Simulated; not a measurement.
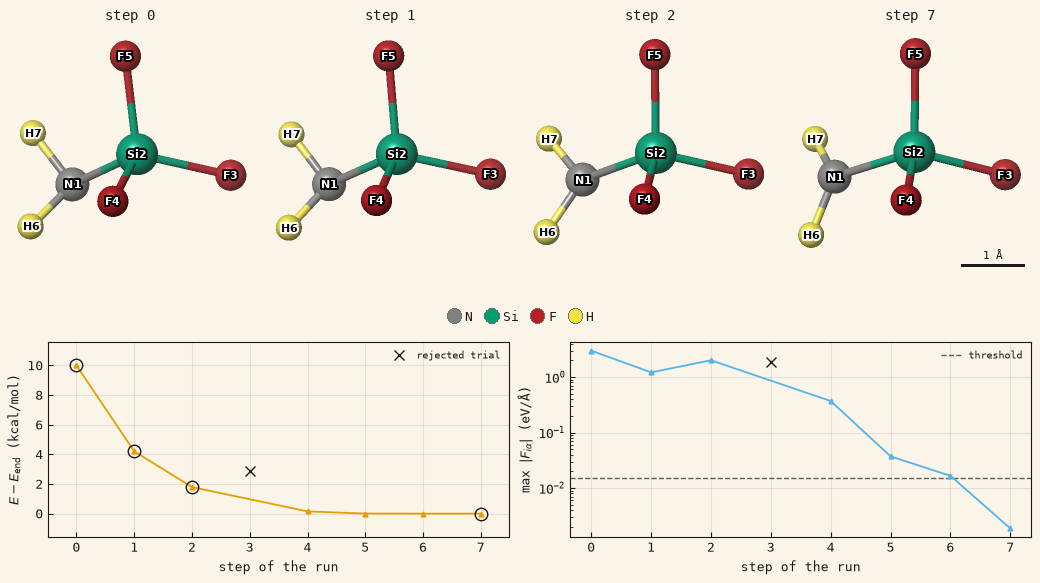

Frames of a relaxation of SiNH₂F₃, marked on the history of the run. Style: ball-and-stick. Shown at a tilt.

The run was meant to prepare an end point of a later path (inversion) calculation, from a guessed geometry; whether the relaxed structure still is that end point isn't judged here.

These are results of an electronic-structure code, RKS PBE0-D4/def2-SVP, not measurements. Set-up: no spin polarisation; force threshold 0.015 eV/Å; at most 40 steps.

What happens along the run?

Answer. N1 moves most after the best rigid fit: 0.40 Å. By element the largest moves are N 0.40 Å, H 0.33 Å, F 0.25 Å, Si 0.09 Å. Near-neighbour distances that change, for instance: N1–H7 1.059 → 1.012 Å, N1–H6 1.047 → 1.012 Å, N1–Si2 1.653 → 1.679 Å, Si2–F4 1.579 → 1.600 Å. Bond angles that change, for instance: Si2–N1–H7 106.1° → 122.4°, Si2–N1–H6 107.2° → 122.8°, H6–N1–H7 101.0° → 113.4°. The energy falls by 10.00 kcal/mol in 6 accepted moves (7 points after the start). The largest force component goes from 3 to 0.0019 eV/Å. The line search rejected the trial step at point 3 of the run, counted from 0. Cost: 44 s on 1 thread of Arm Neoverse N1, with other jobs on the host, peak memory 0.16 GiB. From step 0 to 1: F4 moves most (0.07 Å), energy −5.80 kcal/mol. From step 1 to 2: N1 moves most (0.20 Å), energy −2.41 kcal/mol. From step 2 to 7: N1 moves most (0.17 Å), energy −1.79 kcal/mol.

| step | E − E(0), kcal/mol | largest force component, eV/Å | note |
| --- | --- | --- | --- |
| 0 | 0.00 | 3.0026 |  |
| 1 | -5.80 | 1.2170 |  |
| 2 | -8.21 | 2.0125 |  |
| 3 | -7.14 | 1.8498 | rejected |
| 4 | -9.85 | 0.3705 |  |
| 5 | -9.99 | 0.0372 |  |
| 6 | -10.00 | 0.0166 |  |
| 7 | -10.00 | 0.0019 |  |
